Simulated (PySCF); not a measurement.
# C6H11NOSi (SMILES C=C1[SiH2]N(C)C[C@H]1C=O): what the fields show

Input file:

```
{"job": {"kind": "nmr", "xc": "PBE0", "basis": "pcSseg-1"}, "charge": 0, "multiplicity": 1}
C     -1.824980     2.070037    -0.037346
C     -0.911177     1.116178    -0.099825
Si     0.952545     1.254684     0.103908
N      1.158057    -0.405983    -0.276593
C      2.404151    -1.091230    -0.465425
C      0.001963    -1.048467    -0.858714
C     -1.255098    -0.336255    -0.350719
C     -1.648509    -0.847456     1.006151
O     -2.770165    -1.049988     1.378496
H     -2.878992     1.877404    -0.171033
H     -1.547315     3.092408     0.155927
H      1.513099     2.234204    -0.839171
H      1.445738     1.509028     1.459583
H      3.189103    -0.548762     0.055077
H      2.674471    -1.163131    -1.526036
H      2.346436    -2.106447    -0.060559
H      0.032848    -1.007998    -1.957428
H     -0.010733    -2.107198    -0.568086
H     -2.096863    -0.442121    -1.039186
H     -0.779728    -0.988227     1.678247
```

Launched as:

```sh
OMP_NUM_THREADS=1 python probes_run.py task.json out
```

Geometry: GFN2-xTB.

Computed with PBE0/pcSseg-1, SCF density, gas phase, non-relativistic in PySCF.

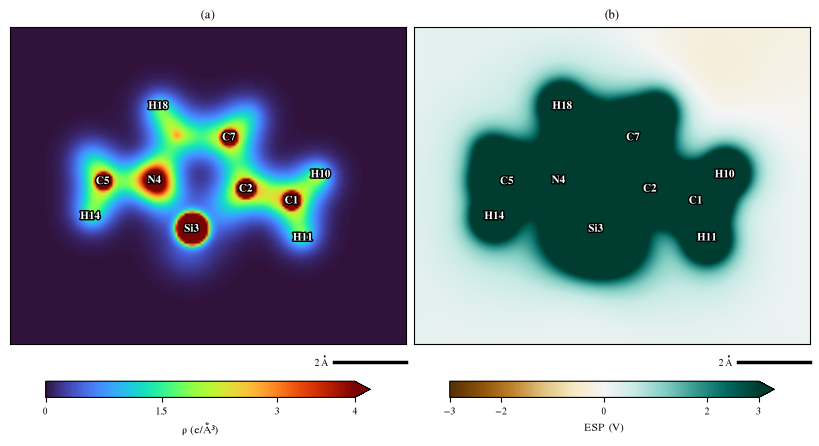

Figure 1. (a) total electron density; (b) electrostatic potential on the plane of atoms C2, Si3 and N4.

### What do the fields say about this system?

The plane passes through C, Si, N and H nuclei.
C–C (1.32 Å): ρ is about 2.3 e/Å³ halfway.
C–N (1.43 Å): ρ is about 2 e/Å³ halfway.
Si–N (1.72 Å): ρ is about 1.1 e/Å³ halfway.
C–Si (1.88 Å): the density is about 0.95 e/Å³ at the midpoint.
C–H (1.08 Å): the density is about 2.1 e/Å³ at the midpoint.
In this plane, outside the dense part of the molecule, the potential is most negative (−0.3 V) near H19, which lies off the plane.

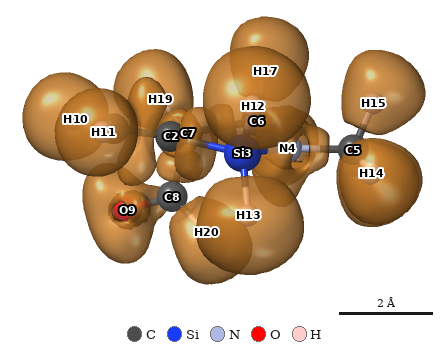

Figure 2. Isosurface of the ELF at 0.75 (orange), seen from one side. Only the valence region is drawn (cores and ρ < 0.01 e/Å³ removed).

### Where are the electrons localised?

The surface consists of four regions between bonded C–C atoms (shared pairs), one region between bonded C–Si atoms (shared pairs), eleven regions around hydrogen nuclei, one region on N in which the atom's valence shell and bonds are merged and one region on O in which the atom's valence shell and bonds are merged. Profiles from the grid: C–O (1.20 Å): the ELF peaks at about 0.85 between the atoms (a short, multiple covalent bond). C–C (1.32 Å): the ELF peaks at about 0.90 between the atoms: a multiple bond.

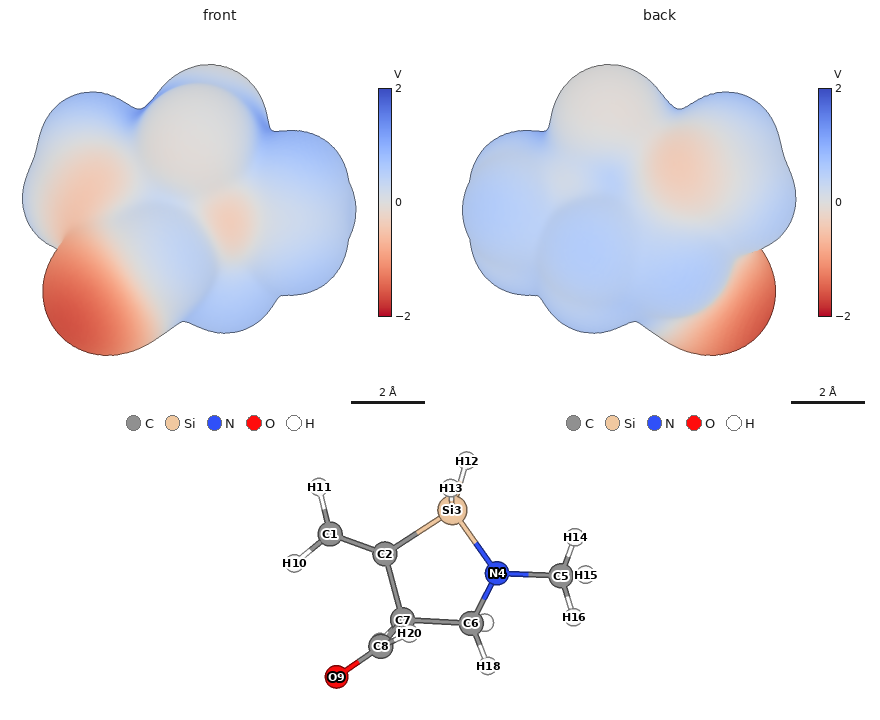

Figure 3. The molecular electrostatic potential painted on the density surface at 0.001 e/bohr³, seen from the front and from behind; red is negative and blue positive. The bare structure is drawn below in the same view.

### Where is the surface potential most negative and most positive?

The most negative region (about −1.6 V) lies over O9, the most positive (about +1.1 V) over Si3. O9 is a likely acceptor of a hydrogen bond.

### What dipole moment does the calculation give?

Its dipole moment is 3.11 D.

Run time: the PBE0/pcSseg-1 NMR shielding run behind this (20 atoms in its input) took 82 s on one thread of Arm Neoverse N1, with a peak memory of 0.97 GiB. The host was shared, so the time is rough.
